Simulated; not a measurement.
**Molecular dynamics of C$_{2}$H$_{2}$AlCl (part 1 of 3)**

The run: molecular dynamics of C$_{2}$H$_{2}$AlCl. Method and program: RHF/def2-TZVP.

It belongs to a series of runs on one base structure; here: dynamics from the highest image of the converged band.

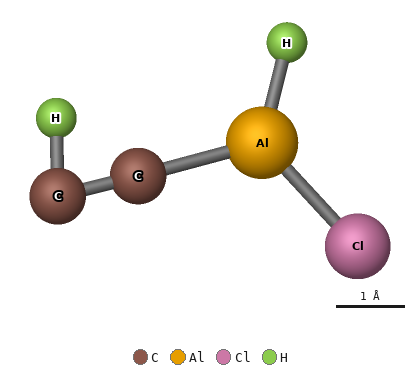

Figure 1. The structure as given in the input (ball-and-stick view, seen at a tilt). Sticks mark near contacts. Bond lengths as drawn: Al–C 1.92 Å, Al–Cl 2.08 Å, Al–H 1.56 Å, C–C 1.24 Å and C–H 1.17 Å.

**Input**
```yaml
crystal:
  periodic: [false, false, false]
  atoms:
    - { symbol: C, position_ang: [-0.123769, 0.844255, -1.955088] }
    - { symbol: C, position_ang: [-0.109059, 0.311019, -0.832997] }
    - { symbol: Al, position_ang: [-0.060549, -0.498954, 0.911636] }
    - { symbol: Cl, position_ang: [-1.635866, -1.766735, 1.403546] }
    - { symbol: H, position_ang: [0.854425, 1.24345, -1.455479] }
    - { symbol: H, position_ang: [1.116919, -0.197136, 1.882283] }
basis:
  gaussian: { orbitals: def2-TZVP }
hamiltonian:
  xc: hf
md:
  timestep: 0.5
  n_steps: 200
  ensemble: nve
  temperature: 300.0
  initial_velocities: maxwell_boltzmann
  seed: 10186
```

Machine: 2 threads of Intel Xeon @ 2.50GHz (Skylake/Cascade Lake), 16 GiB of memory available, shared host.

Run as:
```bash
dft run input.yaml --threads 2 --pin off --max-ram 3072MiB --backend cpu --events-out ev --progress --plain --runs-dir out
```

**Output**
```
Engine: dft, x86_64-unknown-linux-gnu
Functional definition: HF
  exchange = exact_x
  correlation = 0
1193 factors; their error is unknown
mean field evaluation 1: about -21176.4743 eV, gradient 2.7e1 eV
mean field evaluation 2: about -21178.4294 eV, gradient 1.2e1 eV
mean field evaluation 4: about -21178.8616 eV, gradient 1.6e0 eV
mean field evaluation 8: about -21178.8783 eV, gradient 4.8e-2 eV
mean field -21179.13793542 eV, -778.3189633916 hartree, gradient 1.4e-5 eV, S^2 0.000000; 0 other end points of the search recorded, 0 dependent functions left out
the calculation of the forces begins
reference -21179.13793542 eV, -778.3189633916 hartree; 22, 22 occupied and 126, 126 virtual orbitals, 1193 factors
md step     0: t =     0.00 fs  T =   300.0 K  F+E_penalty+E_count = -21179.13793542 eV  E_kin = 0.155112 eV  conserved = -21178.98282343 eV  (38 SCF iters)
these checks for a lower state are left out or cut short: starts, cluster_reference, orbital_swaps, neighbouring_geometries, increment
1193 factors; their error is unknown
mean field evaluation 16: about -21178.8766 eV, gradient 7.7e-1 eV
mean field -21179.13743868 eV, -778.3189451367 hartree, gradient 2.6e-5 eV, S^2 0.000000; 0 other end points of the search recorded, 0 dependent functions left out
the calculation of the forces begins
reference -21179.13743868 eV, -778.3189451367 hartree; 22, 22 occupied and 126, 126 virtual orbitals, 1193 factors
md step     1: t =     0.50 fs  T =   299.0 K  F+E_penalty+E_count = -21179.13743868 eV  E_kin = 0.154617 eV  conserved = -21178.98282152 eV  (36 SCF iters)
[... from here on the SCF iterations and repeated set-up lines of each step are left out, up to the last step ...]
md step     2: t =     1.00 fs  T =   296.3 K  F+E_penalty+E_count = -21179.13599882 eV  E_kin = 0.153185 eV  conserved = -21178.98281413 eV  (36 SCF iters)
md step     3: t =     1.50 fs  T =   291.9 K  F+E_penalty+E_count = -21179.13373795 eV  E_kin = 0.150935 eV  conserved = -21178.98280250 eV  (37 SCF iters)
md step     4: t =     2.00 fs  T =   286.4 K  F+E_penalty+E_count = -21179.13084586 eV  E_kin = 0.148057 eV  conserved = -21178.98278845 eV  (37 SCF iters)
md step     5: t =     2.50 fs  T =   280.0 K  F+E_penalty+E_count = -21179.12755123 eV  E_kin = 0.144777 eV  conserved = -21178.98277393 eV  (36 SCF iters)
md step     6: t =     3.00 fs  T =   273.3 K  F+E_penalty+E_count = -21179.12409111 eV  E_kin = 0.141330 eV  conserved = -21178.98276062 eV  (36 SCF iters)
md step     7: t =     3.50 fs  T =   266.8 K  F+E_penalty+E_count = -21179.12068491 eV  E_kin = 0.137935 eV  conserved = -21178.98274944 eV  (37 SCF iters)
md step     8: t =     4.00 fs  T =   260.7 K  F+E_penalty+E_count = -21179.11751900 eV  E_kin = 0.134778 eV  conserved = -21178.98274061 eV  (37 SCF iters)
md step     9: t =     4.50 fs  T =   255.3 K  F+E_penalty+E_count = -21179.11474345 eV  E_kin = 0.132010 eV  conserved = -21178.98273358 eV  (37 SCF iters)
md step    10: t =     5.00 fs  T =   251.0 K  F+E_penalty+E_count = -21179.11248067 eV  E_kin = 0.129753 eV  conserved = -21178.98272726 eV  (37 SCF iters)
md step    11: t =     5.50 fs  T =   247.8 K  F+E_penalty+E_count = -21179.11084208 eV  E_kin = 0.128122 eV  conserved = -21178.98272037 eV  (37 SCF iters)
md step    12: t =     6.00 fs  T =   246.1 K  F+E_penalty+E_count = -21179.10994845 eV  E_kin = 0.127237 eV  conserved = -21178.98271168 eV  (37 SCF iters)
md step    13: t =     6.50 fs  T =   246.1 K  F+E_penalty+E_count = -21179.10994925 eV  E_kin = 0.127249 eV  conserved = -21178.98270021 eV  (37 SCF iters)
md step    14: t =     7.00 fs  T =   248.2 K  F+E_penalty+E_count = -21179.11103835 eV  E_kin = 0.128353 eV  conserved = -21178.98268530 eV  (37 SCF iters)
md step    15: t =     7.50 fs  T =   253.0 K  F+E_penalty+E_count = -21179.11346447 eV  E_kin = 0.130798 eV  conserved = -21178.98266654 eV  (38 SCF iters)
md step    16: t =     8.00 fs  T =   260.9 K  F+E_penalty+E_count = -21179.11753737 eV  E_kin = 0.134894 eV  conserved = -21178.98264378 eV  (38 SCF iters)
md step    17: t =     8.50 fs  T =   272.7 K  F+E_penalty+E_count = -21179.12363071 eV  E_kin = 0.141014 eV  conserved = -21178.98261690 eV  (37 SCF iters)
md step    18: t =     9.00 fs  T =   289.3 K  F+E_penalty+E_count = -21179.13218387 eV  E_kin = 0.149598 eV  conserved = -21178.98258575 eV  (37 SCF iters)
md step    19: t =     9.50 fs  T =   311.7 K  F+E_penalty+E_count = -21179.14370413 eV  E_kin = 0.161154 eV  conserved = -21178.98255028 eV  (37 SCF iters)
md step    20: t =    10.00 fs  T =   340.9 K  F+E_penalty+E_count = -21179.15876921 eV  E_kin = 0.176259 eV  conserved = -21178.98251038 eV  (65 SCF iters)
md step    21: t =    10.50 fs  T =   378.2 K  F+E_penalty+E_count = -21179.17802987 eV  E_kin = 0.195564 eV  conserved = -21178.98246627 eV  (37 SCF iters)
md step    22: t =    11.00 fs  T =   425.1 K  F+E_penalty+E_count = -21179.20220854 eV  E_kin = 0.219790 eV  conserved = -21178.98241874 eV  (37 SCF iters)
md step    23: t =    11.50 fs  T =   483.0 K  F+E_penalty+E_count = -21179.23208939 eV  E_kin = 0.249720 eV  conserved = -21178.98236980 eV  (37 SCF iters)
md step    24: t =    12.00 fs  T =   553.5 K  F+E_penalty+E_count = -21179.26849214 eV  E_kin = 0.286169 eV  conserved = -21178.98232311 eV  (37 SCF iters)
md step    25: t =    12.50 fs  T =   638.1 K  F+E_penalty+E_count = -21179.31222314 eV  E_kin = 0.329939 eV  conserved = -21178.98228452 eV  (37 SCF iters)
md step    26: t =    13.00 fs  T =   738.3 K  F+E_penalty+E_count = -21179.36399836 eV  E_kin = 0.381737 eV  conserved = -21178.98226119 eV  (37 SCF iters)
md step    27: t =    13.50 fs  T =   855.0 K  F+E_penalty+E_count = -21179.42434450 eV  E_kin = 0.442082 eV  conserved = -21178.98226200 eV  (35 SCF iters)
md step    28: t =    14.00 fs  T =   988.7 K  F+E_penalty+E_count = -21179.49348722 eV  E_kin = 0.511192 eV  conserved = -21178.98229514 eV  (36 SCF iters)
md step    29: t =    14.50 fs  T =  1139.0 K  F+E_penalty+E_count = -21179.57125363 eV  E_kin = 0.588887 eV  conserved = -21178.98236636 eV  (36 SCF iters)
md step    30: t =    15.00 fs  T =  1304.6 K  F+E_penalty+E_count = -21179.65701572 eV  E_kin = 0.674539 eV  conserved = -21178.98247721 eV  (36 SCF iters)
md step    31: t =    15.50 fs  T =  1483.6 K  F+E_penalty+E_count = -21179.74969714 eV  E_kin = 0.767072 eV  conserved = -21178.98262465 eV  (37 SCF iters)
md step    32: t =    16.00 fs  T =  1673.1 K  F+E_penalty+E_count = -21179.84784576 eV  E_kin = 0.865044 eV  conserved = -21178.98280204 eV  (37 SCF iters)
md step    33: t =    16.50 fs  T =  1869.8 K  F+E_penalty+E_count = -21179.94975223 eV  E_kin = 0.966751 eV  conserved = -21178.98300119 eV  (37 SCF iters)
md step    34: t =    17.00 fs  T =  2070.2 K  F+E_penalty+E_count = -21180.05358013 eV  E_kin = 1.070366 eV  conserved = -21178.98321436 eV  (37 SCF iters)
md step    35: t =    17.50 fs  T =  2270.7 K  F+E_penalty+E_count = -21180.15747448 eV  E_kin = 1.174039 eV  conserved = -21178.98343516 eV  (37 SCF iters)
md step    36: t =    18.00 fs  T =  2467.8 K  F+E_penalty+E_count = -21180.25963054 eV  E_kin = 1.275971 eV  conserved = -21178.98365907 eV  (37 SCF iters)
md step    37: t =    18.50 fs  T =  2658.3 K  F+E_penalty+E_count = -21180.35832031 eV  E_kin = 1.374438 eV  conserved = -21178.98388236 eV  (36 SCF iters)
md step    38: t =    19.00 fs  T =  2838.8 K  F+E_penalty+E_count = -21180.45189131 eV  E_kin = 1.467790 eV  conserved = -21178.98410162 eV  (35 SCF iters)
md step    39: t =    19.50 fs  T =  3006.4 K  F+E_penalty+E_count = -21180.53875533 eV  E_kin = 1.554443 eV  conserved = -21178.98431263 eV  (35 SCF iters)
md step    40: t =    20.00 fs  T =  3158.1 K  F+E_penalty+E_count = -21180.61738673 eV  E_kin = 1.632877 eV  conserved = -21178.98451008 eV  (35 SCF iters)
md step    41: t =    20.50 fs  T =  3291.1 K  F+E_penalty+E_count = -21180.68633974 eV  E_kin = 1.701652 eV  conserved = -21178.98468772 eV  (35 SCF iters)
md step    42: t =    21.00 fs  T =  3402.9 K  F+E_penalty+E_count = -21180.74428271 eV  E_kin = 1.759443 eV  conserved = -21178.98483986 eV  (35 SCF iters)
md step    43: t =    21.50 fs  T =  3491.2 K  F+E_penalty+E_count = -21180.79003451 eV  E_kin = 1.805072 eV  conserved = -21178.98496227 eV  (34 SCF iters)
md step    44: t =    22.00 fs  T =  3554.0 K  F+E_penalty+E_count = -21180.82258969 eV  E_kin = 1.837536 eV  conserved = -21178.98505333 eV  (33 SCF iters)
md step    45: t =    22.50 fs  T =  3589.7 K  F+E_penalty+E_count = -21180.84112216 eV  E_kin = 1.856009 eV  conserved = -21178.98511318 eV  (33 SCF iters)
md step    46: t =    23.00 fs  T =  3597.1 K  F+E_penalty+E_count = -21180.84498071 eV  E_kin = 1.859841 eV  conserved = -21178.98513984 eV  (34 SCF iters)
md step    47: t =    23.50 fs  T =  3575.3 K  F+E_penalty+E_count = -21180.83371472 eV  E_kin = 1.848585 eV  conserved = -21178.98512959 eV  (34 SCF iters)
md step    48: t =    24.00 fs  T =  3524.0 K  F+E_penalty+E_count = -21180.80713017 eV  E_kin = 1.822050 eV  conserved = -21178.98507968 eV  (34 SCF iters)
md step    49: t =    24.50 fs  T =  3443.4 K  F+E_penalty+E_count = -21180.76534877 eV  E_kin = 1.780360 eV  conserved = -21178.98498837 eV  (34 SCF iters)
md step    50: t =    25.00 fs  T =  3334.4 K  F+E_penalty+E_count = -21180.70886116 eV  E_kin = 1.724005 eV  conserved = -21178.98485568 eV  (35 SCF iters)
md step    51: t =    25.50 fs  T =  3198.7 K  F+E_penalty+E_count = -21180.63856086 eV  E_kin = 1.653876 eV  conserved = -21178.98468483 eV  (34 SCF iters)
md step    52: t =    26.00 fs  T =  3039.0 K  F+E_penalty+E_count = -21180.55574326 eV  E_kin = 1.571262 eV  conserved = -21178.98448172 eV  (35 SCF iters)
md step    53: t =    26.50 fs  T =  2858.2 K  F+E_penalty+E_count = -21180.46207077 eV  E_kin = 1.477817 eV  conserved = -21178.98425392 eV  (36 SCF iters)
md step    54: t =    27.00 fs  T =  2660.3 K  F+E_penalty+E_count = -21180.35951540 eV  E_kin = 1.375506 eV  conserved = -21178.98400934 eV  (36 SCF iters)
md step    55: t =    27.50 fs  T =  2449.6 K  F+E_penalty+E_count = -21180.25029152 eV  E_kin = 1.266536 eV  conserved = -21178.98375597 eV  (36 SCF iters)
md step    56: t =    28.00 fs  T =  2230.5 K  F+E_penalty+E_count = -21180.13678377 eV  E_kin = 1.153282 eV  conserved = -21178.98350174 eV  (36 SCF iters)
md step    57: t =    28.50 fs  T =  2008.0 K  F+E_penalty+E_count = -21180.02146937 eV  E_kin = 1.038215 eV  conserved = -21178.98325433 eV  (64 SCF iters)
md step    58: t =    29.00 fs  T =  1786.7 K  F+E_penalty+E_count = -21179.90683377 eV  E_kin = 0.923812 eV  conserved = -21178.98302164 eV  (37 SCF iters)
md step    59: t =    29.50 fs  T =  1571.4 K  F+E_penalty+E_count = -21179.79527609 eV  E_kin = 0.812465 eV  conserved = -21178.98281115 eV  (37 SCF iters)
md step    60: t =    30.00 fs  T =  1366.2 K  F+E_penalty+E_count = -21179.68900800 eV  E_kin = 0.706377 eV  conserved = -21178.98263062 eV  (36 SCF iters)
md step    61: t =    30.50 fs  T =  1174.9 K  F+E_penalty+E_count = -21179.58994846 eV  E_kin = 0.607463 eV  conserved = -21178.98248577 eV  (37 SCF iters)
md step    62: t =    31.00 fs  T =  1000.4 K  F+E_penalty+E_count = -21179.49963336 eV  E_kin = 0.517253 eV  conserved = -21178.98238009 eV  (37 SCF iters)
md step    63: t =    31.50 fs  T =   844.9 K  F+E_penalty+E_count = -21179.41915382 eV  E_kin = 0.436840 eV  conserved = -21178.98231361 eV  (38 SCF iters)
md step    64: t =    32.00 fs  T =   709.5 K  F+E_penalty+E_count = -21179.34913955 eV  E_kin = 0.366857 eV  conserved = -21178.98228272 eV  (37 SCF iters)
md step    65: t =    32.50 fs  T =   594.8 K  F+E_penalty+E_count = -21179.28979134 eV  E_kin = 0.307510 eV  conserved = -21178.98228091 eV  (37 SCF iters)
md step    66: t =    33.00 fs  T =   500.3 K  F+E_penalty+E_count = -21179.24095686 eV  E_kin = 0.258657 eV  conserved = -21178.98229991 eV  (38 SCF iters)
md step    67: t =    33.50 fs  T =   425.3 K  F+E_penalty+E_count = -21179.20223487 eV  E_kin = 0.219905 eV  conserved = -21178.98233034 eV  (39 SCF iters)
md step    68: t =    34.00 fs  T =   368.9 K  F+E_penalty+E_count = -21179.17309231 eV  E_kin = 0.190728 eV  conserved = -21178.98236427 eV  (38 SCF iters)
md step    69: t =    34.50 fs  T =   329.9 K  F+E_penalty+E_count = -21179.15297178 eV  E_kin = 0.170577 eV  conserved = -21178.98239524 eV  (38 SCF iters)
md step    70: t =    35.00 fs  T =   307.4 K  F+E_penalty+E_count = -21179.14137838 eV  E_kin = 0.158959 eV  conserved = -21178.98241898 eV  (38 SCF iters)
md step    71: t =    35.50 fs  T =   300.8 K  F+E_penalty+E_count = -21179.13793627 eV  E_kin = 0.155503 eV  conserved = -21178.98243366 eV  (38 SCF iters)
md step    72: t =    36.00 fs  T =   309.4 K  F+E_penalty+E_count = -21179.14241328 eV  E_kin = 0.159974 eV  conserved = -21178.98243937 eV  (38 SCF iters)
md step    73: t =    36.50 fs  T =   333.2 K  F+E_penalty+E_count = -21179.15471829 eV  E_kin = 0.172281 eV  conserved = -21178.98243761 eV  (38 SCF iters)
md step    74: t =    37.00 fs  T =   372.2 K  F+E_penalty+E_count = -21179.17487857 eV  E_kin = 0.192448 eV  conserved = -21178.98243073 eV  (38 SCF iters)
md step    75: t =    37.50 fs  T =   426.6 K  F+E_penalty+E_count = -21179.20300634 eV  E_kin = 0.220585 eV  conserved = -21178.98242133 eV  (39 SCF iters)
md step    76: t =    38.00 fs  T =   496.8 K  F+E_penalty+E_count = -21179.23926217 eV  E_kin = 0.256850 eV  conserved = -21178.98241193 eV  (39 SCF iters)
md step    77: t =    38.50 fs  T =   583.0 K  F+E_penalty+E_count = -21179.28382110 eV  E_kin = 0.301416 eV  conserved = -21178.98240472 eV  (39 SCF iters)
md step    78: t =    39.00 fs  T =   685.5 K  F+E_penalty+E_count = -21179.33684370 eV  E_kin = 0.354442 eV  conserved = -21178.98240164 eV  (37 SCF iters)
md step    79: t =    39.50 fs  T =   804.7 K  F+E_penalty+E_count = -21179.39845117 eV  E_kin = 0.416046 eV  conserved = -21178.98240468 eV  (38 SCF iters)
md step    80: t =    40.00 fs  T =   940.5 K  F+E_penalty+E_count = -21179.46869968 eV  E_kin = 0.486283 eV  conserved = -21178.98241631 eV  (38 SCF iters)
md step    81: t =    40.50 fs  T =  1093.0 K  F+E_penalty+E_count = -21179.54754631 eV  E_kin = 0.565106 eV  conserved = -21178.98244022 eV  (37 SCF iters)
md step    82: t =    41.00 fs  T =  1261.6 K  F+E_penalty+E_count = -21179.63479760 eV  E_kin = 0.652316 eV  conserved = -21178.98248174 eV  (38 SCF iters)
md step    83: t =    41.50 fs  T =  1445.7 K  F+E_penalty+E_count = -21179.73003416 eV  E_kin = 0.747486 eV  conserved = -21178.98254818 eV  (38 SCF iters)
md step    84: t =    42.00 fs  T =  1643.7 K  F+E_penalty+E_count = -21179.83251208 eV  E_kin = 0.849864 eV  conserved = -21178.98264799 eV  (37 SCF iters)
md step    85: t =    42.50 fs  T =  1853.4 K  F+E_penalty+E_count = -21179.94105558 eV  E_kin = 0.958266 eV  conserved = -21178.98278911 eV  (37 SCF iters)
md step    86: t =    43.00 fs  T =  2071.4 K  F+E_penalty+E_count = -21180.05397016 eV  E_kin = 1.070994 eV  conserved = -21178.98297601 eV  (36 SCF iters)
md step    87: t =    43.50 fs  T =  2293.5 K  F+E_penalty+E_count = -21180.16901701 eV  E_kin = 1.185810 eV  conserved = -21178.98320672 eV  (38 SCF iters)
md step    88: t =    44.00 fs  T =  2514.3 K  F+E_penalty+E_count = -21180.28348497 eV  E_kin = 1.300014 eV  conserved = -21178.98347108 eV  (37 SCF iters)
md step    89: t =    44.50 fs  T =  2728.3 K  F+E_penalty+E_count = -21180.39437287 eV  E_kin = 1.410621 eV  conserved = -21178.98375140 eV  (35 SCF iters)
md step    90: t =    45.00 fs  T =  2929.4 K  F+E_penalty+E_count = -21180.49865768 eV  E_kin = 1.514632 eV  conserved = -21178.98402604 eV  (34 SCF iters)
```

Run time: the run behind this (6 atoms in its input) took 6.6 min on 2 threads of Intel Xeon Platinum 8259CL (Skylake/Cascade Lake). The machine was shared, and the program was a development build.
